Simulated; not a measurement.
Geometry relaxation, with input and output: InGa3P4 (part 1 of 2)

System: InGa3P4 (I-42m, 8 atoms in the cell).
Method: DFT PBE, scalar-relativistic, plane waves, PAW, no spin polarisation.

The structure was made by a generator, so it may or may not be a known phase. Figures and captions count atoms from 1; the log counts them from 0 in places.

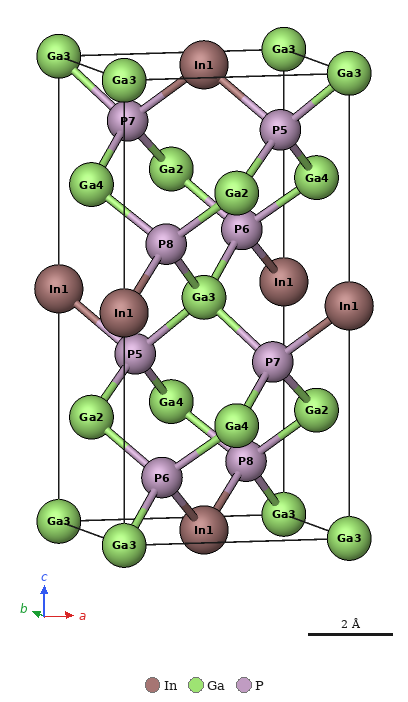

**Figure 1.** The structure as given in the input (ball-and-stick view of the cell 2 times as large as that of the calculation, set on its symmetry axes, seen slightly off an axis; atoms are numbered from 1 in the order of the input). An atom can appear more than once, as a periodic image.

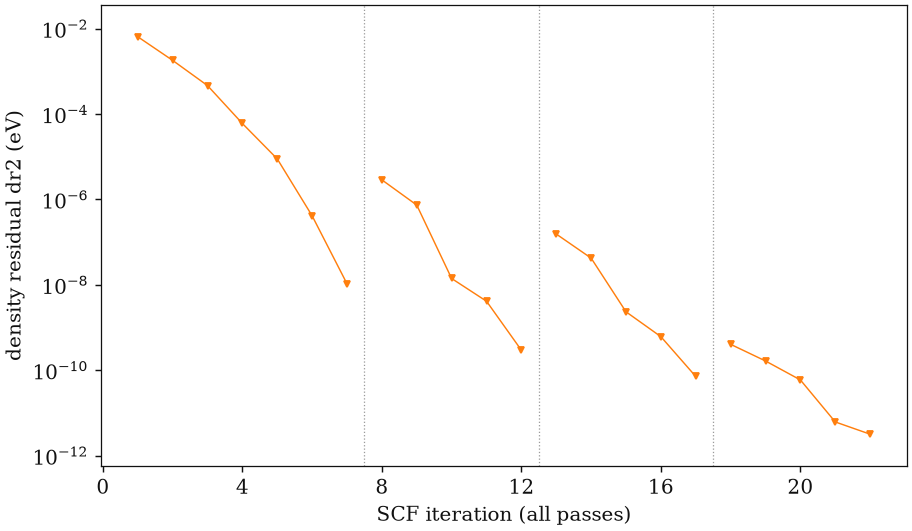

**Figure 2.** Convergence of the self-consistent field: density residual dr2 against the SCF iteration. The dotted lines part the SCF passes of the relaxation: geometry steps, rejected trials and re-solves on a re-selected basis. The passes take 7, 5, 5 and 5 iterations.

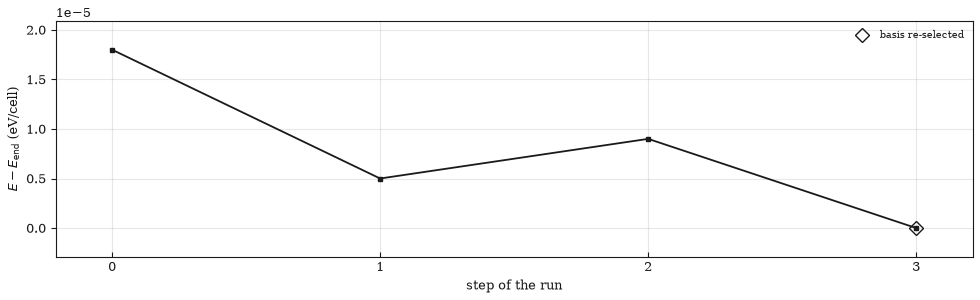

**Figure 3.** Progress of the relaxation, step by step (the first geometry is step 0 here and step 1 in the log). No atom moves by more than 0.005 Å. The cell stays as it was. The space group stays I-42m (No. 121). Over 2 geometry steps the energy falls by next to nothing (0.0 meV per cell of the calculation). The largest force component goes from 0.0071 to under 0.0001 eV/Å. Pressure: 0.01 GPa at the start and 0.00 GPa at the end. A last SCF at the same geometry on a re-selected plane-wave basis shifts the energy by next to nothing (0.0 meV per cell of the calculation).

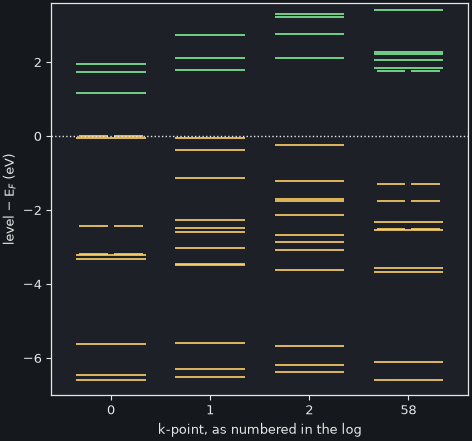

**Figure 4.** Kohn–Sham levels near the Fermi level (dotted) at the few k-points that the log prints; levels within 0.02 eV of each other stand side by side. Among these points the highest filled and lowest empty levels are 1.16 eV apart, which is the gap on the mesh.

The input that produced these results follows, with the program's output.

### Input file
```yaml
crystal:
  lattice:
    - [-2.810222, 2.810222, 5.6101079]
    - [2.810222, -2.810222, 5.6101079]
    - [2.810222, 2.810222, -5.6101079]
  atoms:
    - { symbol: In, position: [0.5, 0.5, 0.0] }
    - { symbol: Ga, position: [0.75, 0.25, 0.5] }
    - { symbol: Ga, position: [0.0, 0.0, 0.0] }
    - { symbol: Ga, position: [0.25, 0.75, 0.5] }
    - { symbol: P, position: [0.10673, 0.632964, 0.0] }
    - { symbol: P, position: [0.367036, 0.367036, 0.473766] }
    - { symbol: P, position: [0.632964, 0.10673, 0.0] }
    - { symbol: P, position: [0.89327, 0.89327, 0.526234] }
basis:
  ecutwfc: 420
kpoints:
  mp_grid: { grid: [8, 8, 8] }
hamiltonian:
  xc: pbe
scf:
  occupations: { method: fixed }
output:
  forces: true
  stress: true
  eigenvalues: true
relax:
  adjacent_minimum: "off"
  f_tol: 0.001
  max_steps: 60
  cell: { stress_tol: 0.01 }
```

Launched with:
```bash
dft run input.yaml --threads 4 --pin off --max-ram 8192MiB --backend cpu --events-out ev --progress --plain --runs-dir out
```

### The program's output
```
Engine: dft, aarch64-unknown-linux-gnu
Pseudopotentials: kind: paw
Pseudopotential: In, paw, valence charge 13, recommended cutoff 420 eV (normal), In.paw
Pseudopotential: Ga, paw, valence charge 13, recommended cutoff 420 eV (normal), Ga.paw
Pseudopotential: P, paw, valence charge 5, recommended cutoff 420 eV (normal), P.paw
Functional definition: PBE
  parameter kappa = 0.804
  parameter beta = 0.06672455060314922
  exchange = pbe_x(kappa = kappa, mu = beta*pi^2/3)
  correlation = pbe_c(beta = beta)
Crystal: 8 atoms, lattice volume = 177.220 Å³
Basis set: ecut = 420 eV, 3491 PW (Γ), exchange–correlation on 96×96×96 points (8 copies of the dense FFT grid, shifted against one another)
Bands: 44, of which v1, the nominal top of the filled ones, is band 36 counted from 1 (35 counted from 0)
Symmetry: 8 space group operations
Space group: I-42m (ITA 121), of the structure as read, at distance tolerance 5.6e-5 Å
k-points: 59 of 512 (time reversal used)
Non-local potential: In, projectors of the file, l = 0: 2, l = 1: 2, l = 2: 2, l = 3: 2
Non-local potential: Ga, projectors of the file, l = 0: 2, l = 1: 2, l = 2: 3, l = 3: 1
Non-local potential: P, projectors of the file, l = 0: 2, l = 1: 2, l = 2: 2
PAW form: soft (Blöchl's): semilocal exchange-correlation on the pseudo side does not see the compensation charge
PAW one-centre angular grid: In, 590 points (default); XC on 64 Gauss nodes
PAW one-centre angular grid: Ga, 590 points (default); XC on 64 Gauss nodes
PAW one-centre angular grid: P, 110 points (default); XC on 64 Gauss nodes
Initial density: superposition of atomic densities (neutral atoms: chi_scale 0, normalization atom), corrected by the library's trained network
Initial wavefunctions: pseudopotential atomic-orbital guess
Functional: x = pbe(κ = 0.804, μ = 0.2195149727645171), c = pbe(β = 0.06672455060314922)
SCF iter   1: F=—  HF=-19972.588823 eV  |F-HF|=—  |Δ(HF+E_count)|=         —  Δρ=1.44e-3  dr2=6.48e-3  ethr=1.77e-3  ⟨swp⟩=5.9  Hψ=9265  notcnv=0  defer=321
preconditioner: auto → Resta (q_TF=auto, 2.348 Å⁻¹)  ε∞=4.0  [insulator: Δε(μ)=1.151 eV  Ē_g=13.638 eV  n_scr=36 (ndim 8)  ℏωp=23.7 eV  f_vac=0.017  ε∞_Penn≈4.0]
SCF iter   2: F=—  HF=-19972.581266 eV  |F-HF|=—  |Δ(HF+E_count)|=   7.56e-3  Δρ=9.29e-4  dr2=1.81e-3  ethr=9.00e-6  ⟨swp⟩=3.0  Hψ=5747  notcnv=0  defer=353
SCF iter   3: F=—  HF=-19972.581158 eV  |F-HF|=—  |Δ(HF+E_count)|=   1.08e-4  Δρ=3.91e-4  dr2=4.65e-4  ethr=2.52e-6  ⟨swp⟩=2.0  Hψ=4664  notcnv=0  defer=352
SCF iter   4: F=—  HF=-19972.581295 eV  |F-HF|=—  |Δ(HF+E_count)|=   1.37e-4  Δρ=1.67e-4  dr2=6.02e-5  ethr=6.45e-7  ⟨swp⟩=3.0  Hψ=4613  notcnv=0  defer=351
SCF iter   5: F=—  HF=-19972.581338 eV  |F-HF|=—  |Δ(HF+E_count)|=   4.31e-5  Δρ=6.20e-5  dr2=8.92e-6  ethr=8.36e-8  ⟨swp⟩=2.0  Hψ=3659  notcnv=0  defer=347
SCF iter   6: F=—  HF=-19972.581352 eV  |F-HF|=—  |Δ(HF+E_count)|=   1.44e-5  Δρ=1.51e-5  dr2=4.14e-7  ethr=1.24e-8  ⟨swp⟩=2.0  Hψ=4540  notcnv=0  defer=349
SCF iter   7: F=-19972.581353 eV  HF=-19972.581353 eV  |F-HF|=7.09e-9  |Δ(HF+E_count)|=   1.03e-6  Δρ=2.70e-6  dr2=1.06e-8  ethr=1.39e-10  ⟨swp⟩=14.9  Hψ=15058  notcnv=0
SCF 1 converged in 7 iterations: F = -19972.581353 eV  dr2 = 1.06e-8
  greatest PAW one-centre occupation: 0.994 electrons in one spin orbital (limit 2), on the Ga atom at site 1 (counted from 0), in its partial waves of l = 2
relax step   1: F+E_penalty+E_count = -19972.58135332 eV  Δ(F+E_penalty+E_count) = +0.000e0 eV  max|allowed force component| = 7.056e-3 eV/Å  Δτ_max = 0.0000 Å  P = +0.013 GPa  Ω = 177.220 Å³  (7 SCF iters, dr2 threshold 1.00e-7 eV, accepted)
Crystal: 8 atoms, lattice volume = 177.231 Å³
Initial density: handed on by an earlier stage of this run
Initial wavefunctions: those handed on with the density
iter 1 solved again at ethr=3.43e-9 eV; its pass at ethr=3.10e-3 eV (dr2=2.47e-6 eV) is discarded
SCF iter   1: F=—  HF=-19972.581366 eV  |F-HF|=—  |Δ(HF+E_count)|=         —  Δρ=4.18e-5  dr2=2.88e-6  ethr=3.43e-9  ⟨swp⟩=3.9  Hψ=10900  notcnv=0  defer=182
preconditioner: auto → Resta (q_TF=auto, 2.348 Å⁻¹)  ε∞=4.0  [insulator: Δε(μ)=1.157 eV  Ē_g=13.610 eV  n_scr=36 (ndim 8)  ℏωp=23.7 eV  f_vac=0.012  ε∞_Penn≈4.0]
SCF iter   2: F=—  HF=-19972.581366 eV  |F-HF|=—  |Δ(HF+E_count)|=   7.03e-8  Δρ=2.31e-5  dr2=7.39e-7  ethr=3.43e-9  ⟨swp⟩=2.0  Hψ=2741  notcnv=0  defer=182
SCF iter   3: F=—  HF=-19972.581366 eV  |F-HF|=—  |Δ(HF+E_count)|=  9.46e-11  Δρ=3.37e-6  dr2=1.41e-8  ethr=1.03e-9  ⟨swp⟩=2.0  Hψ=3051  notcnv=0  defer=182
SCF iter   4: F=—  HF=-19972.581366 eV  |F-HF|=—  |Δ(HF+E_count)|=   1.02e-9  Δρ=1.83e-6  dr2=4.14e-9  ethr=4.32e-12  ⟨swp⟩=10.9  Hψ=15332  notcnv=0
SCF iter   5: F=-19972.581366 eV  HF=-19972.581366 eV  |F-HF|=2.55e-11  |Δ(HF+E_count)|=   3.05e-9  Δρ=4.34e-7  dr2=2.95e-10  ethr=4.32e-12  ⟨swp⟩=4.7  Hψ=9226  notcnv=0
SCF 2 converged in 5 iterations: F = -19972.581366 eV  dr2 = 2.95e-10
relax step   2: F+E_penalty+E_count = -19972.58136614 eV  Δ(F+E_penalty+E_count) = -1.282e-5 eV  max|allowed force component| = 1.343e-3 eV/Å  Δτ_max = 0.0009 Å  P = +0.012 GPa  Ω = 177.231 Å³  energy of the carried Pulay correction = -2.503e-6 eV  (5 SCF iters, dr2 threshold 3.11e-9 eV, accepted)
Crystal: 8 atoms, lattice volume = 177.255 Å³
iter 1 solved again at ethr=2.07e-10 eV; its pass at ethr=3.10e-3 eV (dr2=1.49e-7 eV) is discarded
SCF iter   1: F=—  HF=-19972.581362 eV  |F-HF|=—  |Δ(HF+E_count)|=         —  Δρ=8.47e-6  dr2=1.55e-7  ethr=2.07e-10  ⟨swp⟩=3.0  Hψ=10138  notcnv=0
preconditioner: auto → Resta (q_TF=auto, 2.348 Å⁻¹)  ε∞=4.0  [insulator: Δε(μ)=1.156 eV  Ē_g=13.609 eV  n_scr=36 (ndim 8)  ℏωp=23.7 eV  f_vac=0.012  ε∞_Penn≈4.0]
SCF iter   2: F=—  HF=-19972.581362 eV  |F-HF|=—  |Δ(HF+E_count)|=   1.65e-7  Δρ=4.61e-6  dr2=4.23e-8  ethr=2.07e-10  ⟨swp⟩=2.1  Hψ=2855  notcnv=0
SCF iter   3: F=—  HF=-19972.581362 eV  |F-HF|=—  |Δ(HF+E_count)|=  7.86e-10  Δρ=1.07e-6  dr2=2.34e-9  ethr=5.87e-11  ⟨swp⟩=2.0  Hψ=3295  notcnv=0
SCF iter   4: F=—  HF=-19972.581362 eV  |F-HF|=—  |Δ(HF+E_count)|=   1.58e-9  Δρ=6.24e-7  dr2=6.12e-10  ethr=1.00e-12  ⟨swp⟩=8.6  Hψ=13430  notcnv=0
SCF iter   5: F=-19972.581362 eV  HF=-19972.581362 eV  |F-HF|=1.09e-10  |Δ(HF+E_count)|=  2.26e-10  Δρ=2.02e-7  dr2=7.15e-11  ethr=1.00e-12  ⟨swp⟩=4.9  Hψ=9380  notcnv=0
SCF 3 converged in 5 iterations: F = -19972.581362 eV  dr2 = 7.15e-11
relax step   3: F+E_penalty+E_count = -19972.58136195 eV  Δ(F+E_penalty+E_count) = +4.194e-6 eV  max|allowed force component| = 5.597e-5 eV/Å  Δτ_max = 0.0001 Å  P = +0.002 GPa  Ω = 177.255 Å³  energy of the carried Pulay correction = -8.140e-6 eV  (5 SCF iters, dr2 threshold 3.87e-10 eV, accepted)
Initial wavefunctions: pseudopotential atomic-orbital guess (no wavefunctions were taken with the density)
iter 1 solved again at ethr=4.36e-7 eV; its pass at ethr=3.10e-3 eV (dr2=3.14e-4 eV) is discarded
```

Timing: the PBE cell relaxation behind this (8 atoms in its input) took 54 s on 4 threads of Arm Neoverse V1, with a peak memory of 0.75 GiB. The host was shared, so the time is rough. The program was a development build.
